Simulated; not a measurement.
# Structural relaxation of HfO2, the end x = 0 of the tetragonal HfO2 with Si on Hf sites line (96 atoms), part 2 of 4

How does HfO2, the end x = 0 of the tetragonal HfO2 with Si on Hf sites line (96 atoms) relax, and what do bonds, charges and levels look like afterwards?

Kohn-Sham DFT, PBE, PAW (set soft_2), plane waves.

The cell: 32 Hf and 64 O. The host structure and its lattice constant were typed by rule, without a check against the phase diagram. Spin–orbit coupling is left out.

So far. Step 2 (Single point at the start): The r.m.s. force component of 0.37 eV/Å sets the starting point.

### Step 3. Cell and atoms relaxed

Cell and atoms are freed together, to release stress as well as forces.

Input file input.yaml:

```yaml
crystal:
  lattice:
    - [10.15405, 0.0, 0.0]
    - [0.0, 10.15405, 0.0]
    - [0.0, 0.0, 10.46]
  atoms:
    [... the 96 atom lines of step 2 ...]
kpoints:
  mp_grid: { grid: [2, 2, 2] }
hamiltonian:
  xc: pbe
scf:
  occupations: { method: fermi_dirac, width: 0.025 }
output:
  forces: true
relax:
  f_tol: 0.04
  max_steps: 150
  cell: {}
```

The run is started by

```console
dft run input.yaml --threads 5 --pin off --max-ram 76800MiB --backend cuda --events-out ev --progress --plain --runs-dir out
```

Numbers of over 12 decimals in the logs are rounded to 6 here.

What it wrote:

```text
[...]
GPU FFT provider: cuFFT
GPU libraries: cuBLAS 13.8.2, cuFFT 12.4.0, cuSOLVER 12.3.4
Crystal: 96 atoms, lattice volume = 1078.475 Å³
Basis set: ecut = 420 eV, 21015 PW (Γ), exchange–correlation on 144×144×144 points (8 copies of the dense FFT grid, shifted against one another)
Bands: 730, of which v1, the nominal top of the filled ones, is band 608 counted from 1 (607 counted from 0)
Symmetry: 1 space group operations
[...]
k-points: 8
[...]
GPU buffer pool allocated for 373248 grid points (all kernels)
[...]
SCF iter   1: F=—  HF=-539567.628816 eV  |F-HF|=—  |Δ(HF+E_count)|=         —  Δρ=3.22e-3  dr2=3.30e-2  ethr=1.77e-3  ⟨swp⟩=5.2  Hψ=17709  notcnv=0  defer=376
[...]
SCF iter   9: F=-539567.657058 eV  HF=-539567.657058 eV  |F-HF|=1.06e-8  |Δ(HF+E_count)|=   1.25e-8  Δρ=1.31e-6  dr2=1.32e-8  ethr=8.22e-12  ⟨swp⟩=3.5  Hψ=21960  notcnv=0
SCF 1 converged in 9 iterations: F = -539567.657058 eV  dr2 = 1.32e-8
[...]
relax step   1: F+E_penalty+E_count = -539567.65705780 eV  Δ(F+E_penalty+E_count) = +0.000e0 eV  max|allowed force component| = 1.278e0 eV/Å  Δτ_max = 0.0000 Å  P = +1.866 GPa  Ω = 1078.475 Å³  (9 SCF iters, dr2 threshold 1.00e-7 eV, accepted)
[...]
relax step   2: F+E_penalty+E_count = -539568.00661463 eV  Δ(F+E_penalty+E_count) = -3.496e-1 eV  max|allowed force component| = 7.274e-1 eV/Å  Δτ_max = 0.0888 Å  P = -0.630 GPa  Ω = 1090.026 Å³  energy of the carried Pulay correction = -5.597e-2 eV  (8 SCF iters, dr2 threshold 9.60e-6 eV, accepted)
[...]
relax step   3: F+E_penalty+E_count = -539568.49740215 eV  Δ(F+E_penalty+E_count) = -4.908e-1 eV  max|allowed force component| = 1.129e-1 eV/Å  Δτ_max = 0.0802 Å  P = +0.854 GPa  Ω = 1094.745 Å³  energy of the carried Pulay correction = -7.867e-2 eV  (7 SCF iters, dr2 threshold 9.60e-6 eV, accepted)
[...]
relax step   4: F+E_penalty+E_count = -539568.55767795 eV  Δ(F+E_penalty+E_count) = -6.028e-2 eV  max|allowed force component| = 7.550e-3 eV/Å  Δτ_max = 0.0210 Å  P = +0.029 GPa  Ω = 1093.623 Å³  energy of the carried Pulay correction = -7.328e-2 eV  (6 SCF iters, dr2 threshold 3.69e-6 eV, accepted)
[...]
relax step   5: F+E_penalty+E_count = -539568.63397604 eV  Δ(F+E_penalty+E_count) = -7.630e-2 eV  max|allowed force component| = 7.547e-3 eV/Å  Δτ_max = 0.0000 Å  P = +0.139 GPa  Ω = 1093.623 Å³  stress off target by 1.49e-1 GPa  SCF on the basis re-selected at this cell (its energy is not comparable with the rows above)  (8 SCF iters)
[...]
relax step   6: F+E_penalty+E_count = -539568.63163535 eV  Δ(F+E_penalty+E_count) = +2.341e-3 eV  max|allowed force component| = 1.448e-3 eV/Å  Δτ_max = 0.0116 Å  P = -0.001 GPa  Ω = 1094.325 Å³  energy of the carried Pulay correction = -3.343e-3 eV  (7 SCF iters, dr2 threshold 5.54e-8 eV, accepted)
[...]
relax step   7: F+E_penalty+E_count = -539568.63585817 eV  Δ(F+E_penalty+E_count) = -4.223e-3 eV  max|allowed force component| = 1.411e-3 eV/Å  Δτ_max = 0.0000 Å  P = +0.002 GPa  Ω = 1094.325 Å³  stress off target by 2.96e-3 GPa  SCF on the basis re-selected at this cell (its energy is not comparable with the rows above)  (6 SCF iters)
[...]
SCF converged after 6 iterations
Free energy (F): -539568.635858 eV
[...]
Internal energy: -539568.635858 eV  (E = F + TS)
E sigma→0 (E₀):  -539568.635858 eV
Fermi energy:    16.704255 eV
[...]
--- Forces (eV/Å), atoms counted from 1 ---
  atom   1  Hf    -0.00062005    -0.00065641     0.00069741
  atom   2  Hf    -0.00029353    -0.00003414     0.00048081
  atom   3  O     -0.00044185    -0.00033397     0.00014827
  atom   4  O     -0.00045788     0.00070979     0.00016850
  atom   5  O      0.00061605    -0.00001906    -0.00050723
  atom   6  O      0.00007793     0.00010818    -0.00019593
  atom   7  Hf     0.00051517     0.00106064     0.00083691
  atom   8  Hf    -0.00032836    -0.00049405    -0.00029690
  atom   9  O     -0.00025905     0.00004290    -0.00012937
  atom  10  O      0.00003167     0.00021865    -0.00020606
  atom  11  O      0.00097390     0.00031832    -0.00022559
  atom  12  O      0.00010811     0.00067419    -0.00047559
  atom  13  Hf     0.00016312    -0.00137965    -0.00020684
  atom  14  Hf    -0.00056892     0.00070925     0.00002979
[...]
atom  95  O      0.00131548     0.00057826    -0.00019431
  atom  96  O     -0.00023698     0.00024030     0.00041320
  max |Σ_I F_I| component: 5.47e-6 eV/Å
--- Stress (GPa, compression-positive) ---
        0.001974      -0.000150      -0.000797
       -0.000150       0.001522      -0.000302
       -0.000797      -0.000302       0.002291
  P = ⅓ Tr σ = 0.0019 GPa (0.019 kbar)
--- Band table (eV; the first three rows and the last of 8) ---
[...]
--- Relaxed structure (5 steps of the walk, 5 accepted, 2 SCFs on fresh bases) ---
  F+E_penalty+E_count = -539568.63585817 eV   max|allowed force component| = 1.411e-3 eV/Å   (the final SCF, on the basis selected at the relaxed cell)
  cell:  # Å, volume = 1094.3249 Å³
    - [10.194865, 5.7138915854528535e-5, 0.00452124]
    - [5.7138915854528535e-5, 10.194875, 0.00129868]
    - [0.00465747, 0.00133781, 10.528900]
  atoms:
    - { symbol: Hf, position: [0.250333, 0.374658, 0.125200] }
    - { symbol: Hf, position: [0.249334, 0.125347, 0.375239] }
    - { symbol: O, position: [0.125303, 0.999613, 0.028615] }
    - { symbol: O, position: [0.124958, -0.000145586, 0.278627] }
[...]
- { symbol: O, position: [0.625341, 0.750754, 0.721845] }
```

It took 30 s on 1 × NVIDIA H100 80GB HBM3 with 5 threads of AMD EPYC 7R13 (Zen 3), shared host; peak memory 1.5 GiB; 73 s of CPU time.

That memory is the host's; the program planned up to 19 GiB on the GPU.

The program notes that the band table was not solved further than the SCF left it.

Step by step:

| step | energy less that of the first step (eV) | largest force component (eV/Å) | pressure (GPa) | volume (Å³) |
| --- | --- | --- | --- | --- |
| 1 | 0.0000 | 1.2778 | 1.87 | 1078.48 |
| 2 | -0.3496 | 0.7274 | -0.63 | 1090.03 |
| 3 | -0.8403 | 0.1129 | 0.85 | 1094.74 |
| 4 | -0.9006 | 0.0076 | 0.03 | 1093.62 |
| 5* | -0.9769 | 0.0075 | 0.14 | 1093.62 |
| 6 | -0.9746 | 0.0014 | 0.00 | 1094.32 |
| 7* | -0.9788 | 0.0014 | 0.00 | 1094.32 |

Relaxation steps marked * repeat the geometry before them on a plane-wave basis chosen anew for their cell, so energy and pressure can jump there.

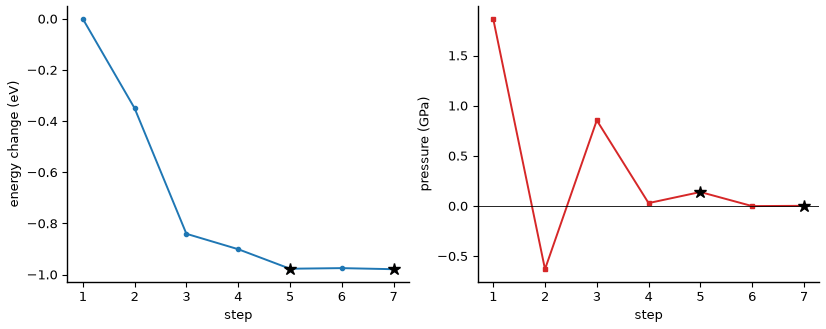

Energy and pressure along the relaxation. Stars mark steps on a basis chosen anew.

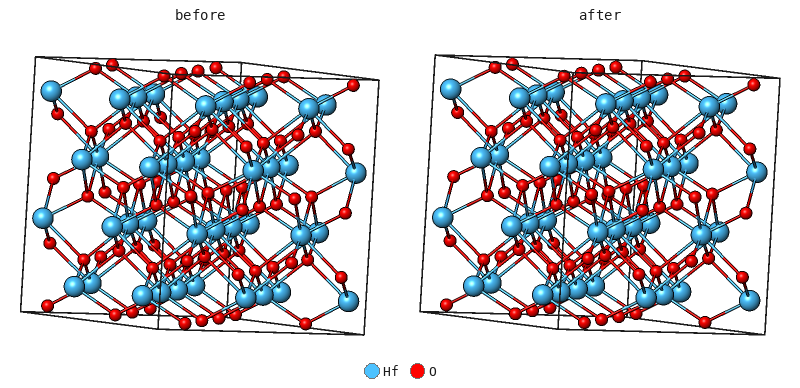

The structure before and after the relaxation, drawn at the same scale.

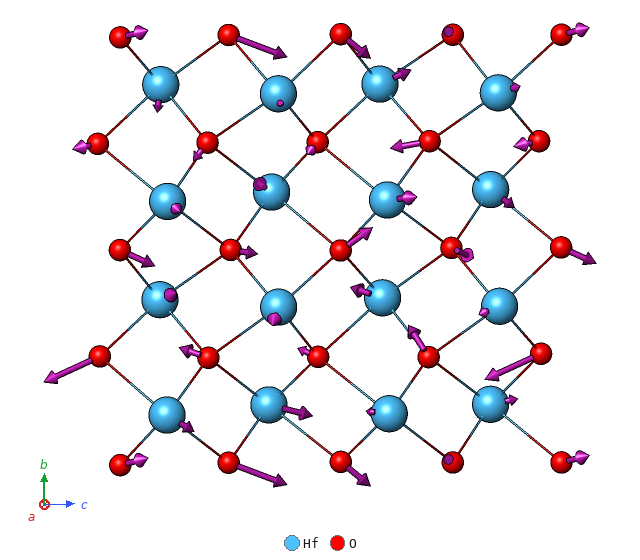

Displacements in the relaxation, exaggerated, measured against the changing cell; the longest in the cell stands for 0.09 Å. Drawn is a slice 4 Å thick, seen along the normal of the bc plane.

| cell as run | before | after | change |
| --- | --- | --- | --- |
| a (Å) | 10.154 | 10.195 | +0.4 % |
| b (Å) | 10.154 | 10.195 | +0.4 % |
| c (Å) | 10.460 | 10.529 | +0.7 % |
| α (°) | 90.00 | 89.99 | -0.0 % |
| β (°) | 90.00 | 89.95 | -0.1 % |
| volume (Å³/atom) | 11.23 | 11.40 | +1.5 % |

The atoms that moved most (Å, as changes of fractional coordinates times the final cell):

| atom | dx | dy | dz | length |
| --- | --- | --- | --- | --- |
| O23 | -0.018 | -0.033 | -0.078 | 0.086 |
| O4 | 0.005 | -0.031 | 0.080 | 0.086 |
| O42 | -0.037 | 0.046 | -0.058 | 0.083 |
| O69 | 0.018 | 0.037 | 0.072 | 0.083 |
| O57 | -0.040 | 0.036 | 0.051 | 0.074 |
| O83 | -0.018 | 0.011 | -0.070 | 0.073 |
| O78 | -0.003 | -0.014 | -0.069 | 0.071 |
| O75 | -0.029 | -0.007 | 0.063 | 0.070 |

The relaxation changed the energy by -10.2 meV/atom, and atoms moved by 0.045 Å r.m.s., 0.086 Å at most.

### Step 4. Distances and neighbours after relaxation

Bonds before and after, by the cutoffs listed below:

| pair | bonds before | bonds after | mean before (Å) | mean after (Å) | spread before (Å) | spread after (Å) |
| --- | --- | --- | --- | --- | --- | --- |
| O-Hf | 256 | 256 | 2.231 | 2.245 | 0.154 | 0.175 |

Density 10.2 g/cm³, 11.40 Å³ an atom.

Pair distribution functions g(r), in bins of 0.2 Å:

| r (Å) | total | O-O | O-Hf | Hf-Hf |
| --- | --- | --- | --- | --- |
| 2.00 | 2.81 | 0.00 | 6.30 | 0.00 |
| 2.20 | 0.00 | 0.00 | 0.00 | 0.00 |
| 2.40 | 2.06 | 0.00 | 4.63 | 0.00 |
| 2.60 | 2.63 | 5.90 | 0.00 | 0.00 |
| 2.80 | 0.00 | 0.00 | 0.00 | 0.00 |
| 3.00 | 0.00 | 0.00 | 0.00 | 0.00 |
| 3.20 | 1.13 | 2.54 | 0.00 | 0.00 |
| 3.40 | 0.00 | 0.00 | 0.00 | 0.00 |
| 3.60 | 2.27 | 2.07 | 0.00 | 12.20 |
| 3.80 | 0.00 | 0.00 | 0.00 | 0.00 |
| 4.00 | 0.73 | 0.00 | 1.64 | 0.00 |
| 4.20 | 2.10 | 1.60 | 3.13 | 0.00 |
| 4.40 | 2.50 | 2.72 | 2.91 | 0.00 |
| 4.60 | 0.56 | 0.00 | 1.27 | 0.00 |
| 4.80 | 0.00 | 0.00 | 0.00 | 0.00 |
| 5.00 | 0.70 | 1.05 | 0.00 | 2.12 |
| 5.20 | 0.33 | 0.49 | 0.00 | 0.98 |
| 5.40 | 1.31 | 0.96 | 1.98 | 0.00 |
| 5.60 | 0.72 | 0.00 | 1.62 | 0.00 |
| 5.80 | 2.18 | 3.32 | 1.58 | 0.00 |
| 6.00 | 0.66 | 1.49 | 0.00 | 0.00 |
| 6.20 | 0.61 | 0.00 | 0.00 | 5.55 |
| 6.40 | 1.19 | 2.01 | 0.00 | 2.68 |
| 6.60 | 2.05 | 1.27 | 3.35 | 0.00 |
| 6.80 | 0.43 | 0.00 | 0.97 | 0.00 |
| 7.00 | 0.00 | 0.00 | 0.00 | 0.00 |
| 7.20 | 0.59 | 0.52 | 0.54 | 1.04 |
| 7.40 | 2.20 | 2.02 | 2.44 | 2.03 |

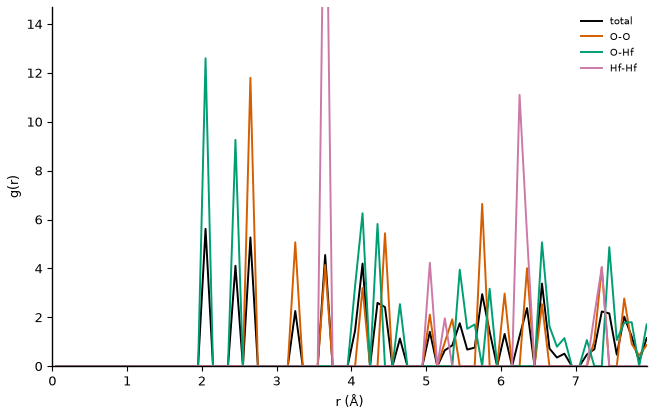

Pair distribution functions, with peaks cut at 14.

Bonds by pair of elements; cutoffs follow the first minimum of g(r), held within bounds set by covalent radii, and pairs that aren't listed don't count as bonded:

| pair A-B | cutoff (Å) | bonds | mean length (Å) | spread (Å) | shortest (Å) | B about A | A about B |
| --- | --- | --- | --- | --- | --- | --- | --- |
| O-Hf | 2.82 | 256 | 2.25 | 0.175 | 2.07 | 4 | 8 |

How many atoms have how many bonded neighbours:

| element | mean | 4 | 8 |
| --- | --- | --- | --- |
| Hf | 8 | 0 | 32 |
| O | 4 | 64 | 0 |

Bond angles (no mean is given where the spread exceeds 20°):

| angle | count | mean (°) | spread (°) |
| --- | --- | --- | --- |
| O-Hf-O | 896 | - | - |
| Hf-O-Hf | 384 | 109 | 7.2 |

Counting bonds as in the table, all Hf atoms have 8 and all O atoms have 4 bonded neighbours.

[end of part 2 of 4]

[Logs are printed without paths, hosts, clocks, repeated set-up lines and the standing remarks that a program may print on its own settings, such as how far it seeks lower states.]

[Hosts, paths, dates, database ids (printed as entryN), source tags and the programs' standing remarks are cut or masked in the printed files.]
